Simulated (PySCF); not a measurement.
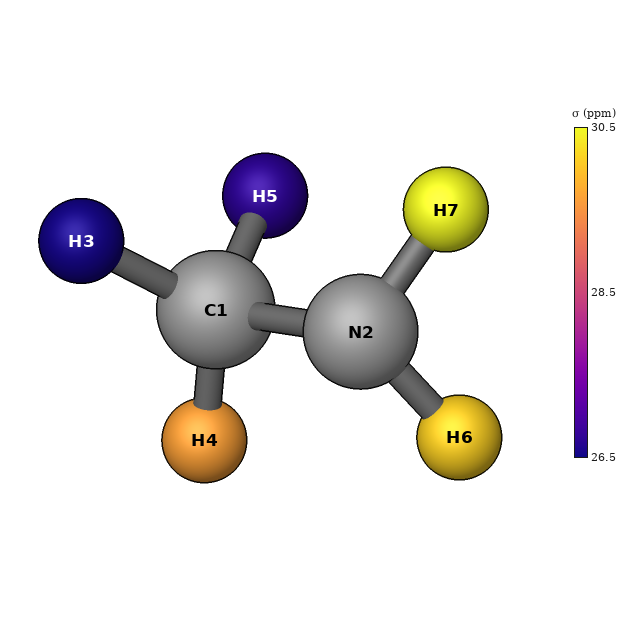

Atoms are coloured by their isotropic NMR shieldings (H only, the others grey). Geometry: a frame of a GFN2-xTB molecular-dynamics simulation, not a minimum. Properties computed with GIAO PBE0/pcSseg-1 NMR shielding, non-relativistic, gas phase (PySCF 2.14.0).

Give the isotropic NMR shieldings of the H atoms atom by atom.

```tsv
atom	σ (ppm)
H3	26.55
H4	29.63
H5	26.72
H6	30.11
H7	30.48
```

Cost: the PBE0/pcSseg-1 NMR shielding run behind this (7 atoms in its input) took 3.9 s (wall time) on one thread (processor not recorded).
